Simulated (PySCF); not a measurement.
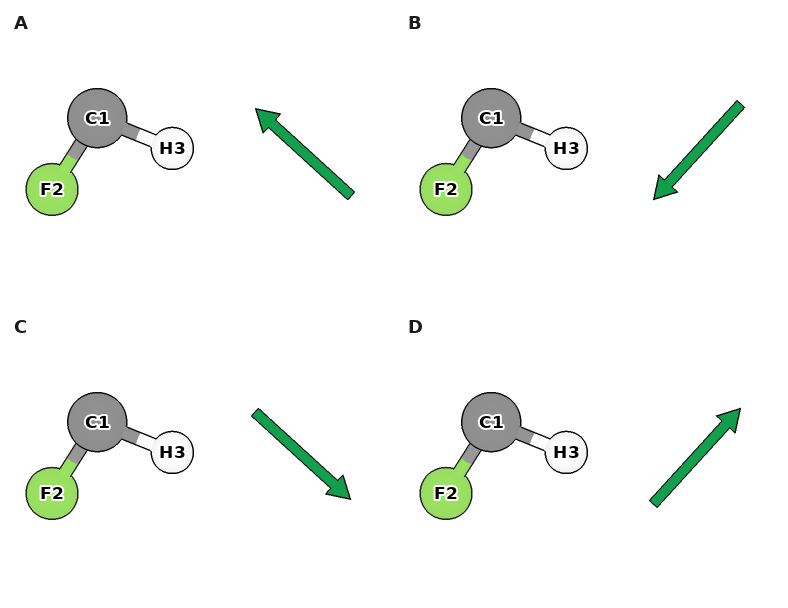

The same molecule four times, each with an arrow. The geometry was computed by an optimisation with PBE0-D3(BJ)/def2-TZVP. No frequency run is at hand to confirm it as a minimum. Properties computed with ωB97X-D/aug-cc-pVTZ, gas phase (PySCF 2.14.0).

### Which arrow points along the dipole moment, from the negative to the positive end?

C. The dipole moment is 1.53 D; it points from the side of C1 to the side of H3 (the outermost atoms at the two ends).

Cost: the TDDFT wB97X-D/aug-cc-pVTZ run behind this (3 atoms in its input) took 5.8 s (wall time) on one thread of Arm Neoverse V1, with a peak memory of 0.36 GiB. The host was shared with other jobs.
